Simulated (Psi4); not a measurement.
## C2F4: single-point calculation

The run: single-point calculation of C2F4, SMILES FC(F)=C(F)F. Method and program: HF/cc-pVTZ, RHF (Psi4 1.11).

The geometry comes from this level: PBE0-D4/def2-TZVP.

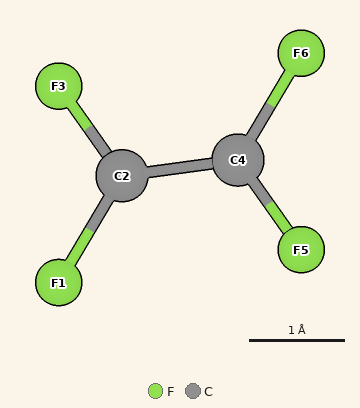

**Figure 1.** The input geometry (ball-and-stick view, seen at a tilt; atoms are numbered from 1 in the order of the input).

## The input (run.py)
```python
import psi4

psi4.set_memory(1600000000)
psi4.set_num_threads(1)
psi4.set_output_file('c2f4.out', False)

m = psi4.geometry("""
0 1
F      1.169200    -1.134500    -0.708000
C      0.202500    -0.640200     0.025700
F     -0.337500    -1.520600     0.832300
C     -0.188400     0.618800    -0.041100
F      0.351500     1.499300    -0.847600
F     -1.155200     1.113100     0.692600
units angstrom
symmetry c1
""")

options = {'basis': 'cc-pVTZ', 'reference': 'rhf', 'scf_type': 'df', 'diis': False, 'scf_initial_accelerator': 'none', 'maxiter': 80}
psi4.set_options(options)

e_tot = psi4.energy("hf", molecule=m)
print(f'total energy {e_tot:.8f} hartree = {e_tot * 27.211386:.5f} eV')
```

Launched with:
```bash
python run.py
```

## What the program printed
```
Psi4 1.11 release

   => Loading Basis Set <=

    Name: CC-PVTZ
    Role: ORBITAL
    Keyword: BASIS

         ---------------------------------------------------------
                                   SCF
                              RHF Reference
                        1 Threads,   1525 MiB Core
         ---------------------------------------------------------

  ==> Geometry <==

    Molecular point group: c1
    Full point group: C1

    Geometry (in Angstrom), charge = 0, multiplicity = 1:

       Center              X                  Y                   Z               Mass
    ------------   -----------------  -----------------  -----------------  -----------------
         F            1.162187999233    -1.123818999617    -0.700318999617    18.998403162730
         C            0.195487999233    -0.629518999617     0.033381000383    12.000000000000
         F           -0.344512000767    -1.509918999617     0.839981000383    18.998403162730
         C           -0.195412000767     0.629481000383    -0.033418999617    12.000000000000
         F            0.344487999233     1.509981000383    -0.839918999617    18.998403162730
         F           -1.162212000767     1.123781000383     0.700281000383    18.998403162730

  Running in c1 symmetry.

  Rotational constants: A =      0.18518  B =      0.10854  C =      0.06843 [cm^-1]
  Rotational constants: A =   5551.58657  B =   3253.94692  C =   2051.50183 [MHz]
  Nuclear repulsion =  245.555220689731556

  Charge       = 0
  Multiplicity = 1
  Electrons    = 48
  Nalpha       = 24
  Nbeta        = 24

  ==> Algorithm <==

  SCF Algorithm Type is DF.
  DIIS disabled.
  MOM disabled.
  Fractional occupation disabled.
  Guess Type is SAD.
  Energy threshold   = 1.00e-06
  Density threshold  = 1.00e-06
  Integral threshold = 1.00e-12

  ==> Primary Basis <==

  Basis Set: CC-PVTZ
    Blend: CC-PVTZ
    Number of shells: 60
    Number of basis functions: 180
    Number of Cartesian functions: 210
    Spherical Harmonics?: true
    Max angular momentum: 3

   => Loading Basis Set <=

    Name: (CC-PVTZ AUX)
    Role: JKFIT
    Keyword: DF_BASIS_SCF

  ==> Integral Setup <==

  DFHelper Memory: AOs need 0.117 GiB; user supplied 1.118 GiB.
  SCF_SUBTYPE=INCORE selected. In-core MEM_DF algorithm will be used.
  Using in-core AOs.

  ==> MemDFJK: Density-Fitted J/K Matrices <==

    J tasked:                   Yes
    K tasked:                   Yes
    wK tasked:                   No
    Memory [MiB]:              1144
    Algorithm:                 Core
    Schwarz Cutoff:           1E-12
    Mask sparsity (%):       4.9259
    Fitting Condition:        1E-10

   => Auxiliary Basis Set <=

  Basis Set: (CC-PVTZ AUX)
    Blend: CC-PVTZ-JKFIT
    Number of shells: 150
    Number of basis functions: 474
    Number of Cartesian functions: 576
    Spherical Harmonics?: true
    Max angular momentum: 4

  Minimum eigenvalue in the overlap matrix is 5.1873987643E-04.
  Reciprocal condition number of the overlap matrix is 9.9039237470E-05.
    Using symmetric orthogonalization.

  ==> Pre-Iterations <==

  SCF Guess: Superposition of Atomic Densities via on-the-fly atomic UHF (no occupation information).

   -------------------------
    Irrep   Nso     Nmo
   -------------------------
     A        180     180
   -------------------------
    Total     180     180
   -------------------------

  ==> Iterations <==

                           Total Energy        Delta E     RMS |[F,P]|

   @DF-RHF iter SAD:  -473.03764280477515   -4.73038e+02   0.00000e+00
   @DF-RHF iter   1:  -473.53008299373573   -4.92440e-01   2.53041e-03
   @DF-RHF iter   2:  -473.58444470333410   -5.43617e-02   1.40963e-03
   @DF-RHF iter   3:  -473.59600361904160   -1.15589e-02   9.34734e-04
   @DF-RHF iter   4:  -473.60027367857685   -4.27006e-03   6.31738e-04
   @DF-RHF iter   5:  -473.60214648431634   -1.87281e-03   4.26905e-04
   @DF-RHF iter   6:  -473.60297236005397   -8.25876e-04   2.87732e-04
   @DF-RHF iter   7:  -473.60334757854508   -3.75218e-04   1.94009e-04
   @DF-RHF iter   8:  -473.60351641974540   -1.68841e-04   1.30642e-04
   @DF-RHF iter   9:  -473.60359319042459   -7.67707e-05   8.80209e-05
   @DF-RHF iter  10:  -473.60362790893453   -3.47185e-05   5.92693e-05
   @DF-RHF iter  11:  -473.60364367815492   -1.57692e-05   3.99231e-05
   @DF-RHF iter  12:  -473.60365082185251   -7.14370e-06   2.68843e-05
   @DF-RHF iter  13:  -473.60365406420652   -3.24235e-06   1.81072e-05
   @DF-RHF iter  14:  -473.60365553404330   -1.46984e-06   1.21940e-05
   @DF-RHF iter  15:  -473.60365620092028   -6.66877e-07   8.21258e-06
   @DF-RHF iter  16:  -473.60365650332000   -3.02400e-07   5.53078e-06
   @DF-RHF iter  17:  -473.60365664049766   -1.37178e-07   3.72487e-06
   @DF-RHF iter  18:  -473.60365670270841   -6.22107e-08   2.50855e-06
   @DF-RHF iter  19:  -473.60365673092690   -2.82185e-08   1.68945e-06
   @DF-RHF iter  20:  -473.60365674372514   -1.27982e-08   1.13778e-06
   @DF-RHF iter  21:  -473.60365674952988   -5.80474e-09   7.66264e-07
  Energy and wave function converged.

  ==> Post-Iterations <==

    Orbital Energies [Eh]
    ---------------------

    Doubly Occupied:

       1A    -26.366317     2A    -26.366307     3A    -26.366290
       4A    -26.366276     5A    -11.441768     6A    -11.439992
       7A     -1.731970     8A     -1.716326     9A     -1.668505
      10A     -1.657756    11A     -1.100560    12A     -0.919101
      13A     -0.866660    14A     -0.844725    15A     -0.806481
      16A     -0.792009    17A     -0.764494    18A     -0.738932
      19A     -0.715889    20A     -0.709083    21A     -0.695720
      22A     -0.678921    23A     -0.673750    24A     -0.399364

    Virtual:

      25A      0.196242    26A      0.245567    27A      0.248700
      28A      0.272491    29A      0.388191    30A      0.404983
      31A      0.446597    32A      0.471303    33A      0.472727
      34A      0.479953    35A      0.564140    36A      0.656181
      37A      0.739328    38A      0.739371    39A      0.762013
      40A      0.785048    41A      0.800375    42A      0.829892
      43A      0.914672    44A      0.967771    45A      0.970319
      46A      0.977005    47A      0.993332    48A      1.038824
      49A      1.060209    50A      1.086420    51A      1.091984
      52A      1.117833    53A      1.222928    54A      1.226786
      55A      1.273303    56A      1.326126    57A      1.428261
      58A      1.447721    59A      1.734733    60A      1.750279
      61A      1.869792    62A      1.924442    63A      1.927018
      64A      2.083345    65A      2.128946    66A      2.133960
      67A      2.161966    68A      2.178701    69A      2.186176
      70A      2.214289    71A      2.261864    72A      2.303587
      73A      2.328371    74A      2.400271    75A      2.424717
      76A      2.561232    77A      2.569732    78A      2.572041
      79A      2.592820    80A      2.658314    81A      2.744460
      82A      2.805520    83A      2.834611    84A      2.881948
      85A      2.892035    86A      2.902602    87A      2.926142
      88A      2.931667    89A      3.025563    90A      3.072541
      91A      3.237295    92A      3.237730    93A      3.250233
      94A      3.328924    95A      3.418562    96A      3.423215
      97A      3.482823    98A      3.505399    99A      3.519252
     100A      3.649937   101A      3.672808   102A      3.682331
     103A      3.702209   104A      3.832427   105A      3.852975
     106A      3.867083   107A      3.947882   108A      4.109631
     109A      4.236290   110A      4.327320   111A      4.390846
     112A      4.665820   113A      4.684320   114A      4.842341
     115A      5.192561   116A      5.203609   117A      5.245567
     118A      5.328055   119A      5.345432   120A      5.363377
     121A      5.372600   122A      5.489067   123A      5.732903
     124A      6.429172   125A      6.637283   126A      6.709727
     127A      7.321421   128A      7.335307   129A      7.337053
     130A      7.339694   131A      7.339759   132A      7.341263
     133A      7.342496   134A      7.352696   135A      7.356128
     136A      7.366594   137A      7.368325   138A      7.402718
     139A      7.485471   140A      7.502908   141A      7.521239
     142A      7.523567   143A      7.592602   144A      7.655902
     145A      7.699641   146A      7.711465   147A      7.735904
     148A      7.751417   149A      7.804622   150A      7.906958
     151A      7.983179   152A      8.013452   153A      8.260082
     154A      8.575594   155A      8.773051   156A      8.839873
     157A      8.882292   158A      8.917057   159A      8.917562
     160A      8.933860   161A      8.948034   162A      8.986647
     163A      9.015799   164A      9.310792   165A      9.322427
     166A      9.352076   167A      9.398395   168A      9.440704
     169A      9.513455   170A      9.524608   171A      9.608662
     172A      9.633225   173A      9.680819   174A      9.772718
     175A     10.128551   176A     11.905220   177A     12.081496
     178A     12.516708   179A     12.628040   180A     13.736503

    Final Occupation by Irrep:
              A
    DOCC [    24 ]
    NA   [    24 ]
    NB   [    24 ]

  @DF-RHF Final Energy:  -473.60365674952988

   => Energetics <=

    Nuclear Repulsion Energy =            245.5552206897315557
    One-Electron Energy =               -1146.6633604912674400
    Two-Electron Energy =                 427.5044830520060373
    Total Energy =                       -473.6036567495298755

Computation Completed

Properties will be evaluated at   0.000000,   0.000000,   0.000000 [a0]

Properties computed using the SCF density matrix

 Multipole Moments:

 ------------------------------------------------------------------------------------
     Multipole            Electronic (a.u.)      Nuclear  (a.u.)        Total (a.u.)
 ------------------------------------------------------------------------------------

 L = 1.  Multiply by 2.5417464519 to convert [e a0] to [Debye]
 Dipole X            :          0.0001410            0.0000453            0.0001863
 Dipole Y            :         -0.0000754           -0.0000226           -0.0000980
 Dipole Z            :         -0.0001084           -0.0000226           -0.0001310
 Magnitude           :                                                    0.0002479

 ------------------------------------------------------------------------------------

	total time  =          2 seconds =       0.03 minutes
```

## Standard output
```
total energy -473.60365675 hartree = -12887.41191 eV
```

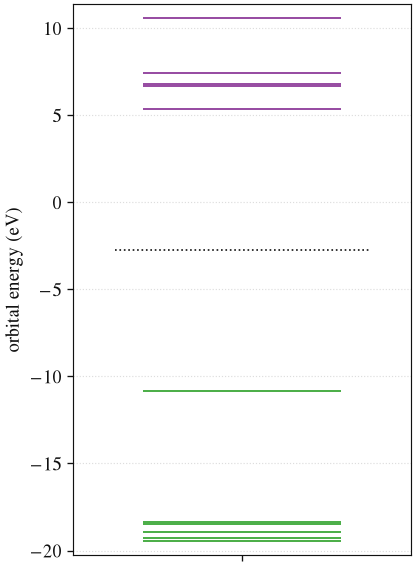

**Figure 2.** Orbital energies near the frontier; the dotted line parts filled from empty levels, and levels within 0.02 eV of each other stand side by side. Highest filled −10.87 eV, lowest empty 5.34 eV, 16.21 eV apart.

## Summary

| quantity | value |
| --- | --- |
| outcome | converged |
| total energy | −473.603657 hartree |
| basis functions | 180 |
| HOMO | −10.87 eV |
| LUMO | 5.34 eV |
| dipole moment | 0.00 D |
| hardware | 1 thread of Intel Xeon (Sapphire Rapids), 64 GiB of memory available, shared host |
| wall time | 3.3 s |
| peak memory | 0.33 GiB |
